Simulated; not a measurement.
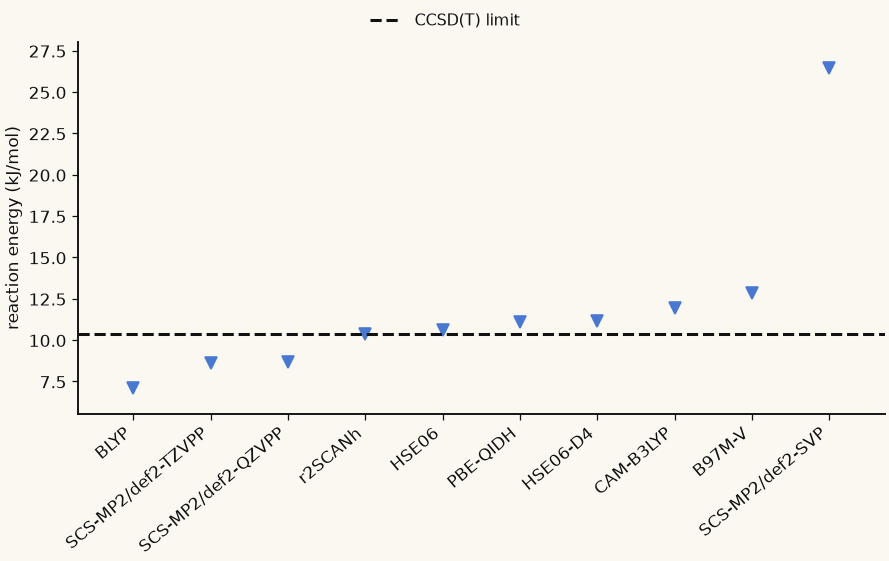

Electronic reaction energy of BHSeF₂ (FB(F)[SeH]) + C₂H₇NSi (CC1N[SiH2]1) → CH₃BF₂Se (C[Se]B(F)F) + CH₅NSi (C1N[SiH2]1) (SMILES in brackets) at several levels (functionals in def2-TZVPP unless a basis is named), isolated molecules at PBE0-D4 triple-zeta geometries, minima by their frequencies, no zero-point or thermal terms. The line is frozen-core CCSD(T) at the basis limit (MP2 extrapolated from triple and quadruple zeta, plus CCSD(T) less MP2 in a smaller set). PBE-QIDH holds a correlation term that converges slowly with the basis, so part of the distance to the limit is basis error. No dispersion term is added to BLYP, r2SCANh, HSE06, PBE-QIDH and CAM-B3LYP. The distance of SCS-MP2/def2-TZVPP, SCS-MP2/def2-QZVPP and SCS-MP2/def2-SVP to the limit includes basis error.

What do zero-point energy and temperature add?

Answer. Zero-point change 4.1 kJ/mol; at 298.15 K and 1 bar the CCSD(T) limit plus thermal terms gives an enthalpy of reaction of 15.8 and a free energy of 12.1 kJ/mol (harmonic PBE0-D4 modes, ideal gas).

Give the values.

Answer.
```csv
level,kJ/mol,less CCSD(T) limit
BLYP,7.1,−3.3
SCS-MP2/def2-TZVPP,8.6,−1.8
SCS-MP2/def2-QZVPP,8.7,−1.7
r2SCANh,10.4,0.0
HSE06,10.6,0.3
PBE-QIDH,11.1,0.7
HSE06-D4,11.2,0.8
CAM-B3LYP,11.9,1.6
B97M-V,12.8,2.5
SCS-MP2/def2-SVP,26.5,16.1
CCSD(T) limit,10.4,0.0
```

Note: no scalar relativity up to krypton; outer-core shells are correlated without core-valence functions, which makes the correlated values less sure; one conformer of each flexible molecule.
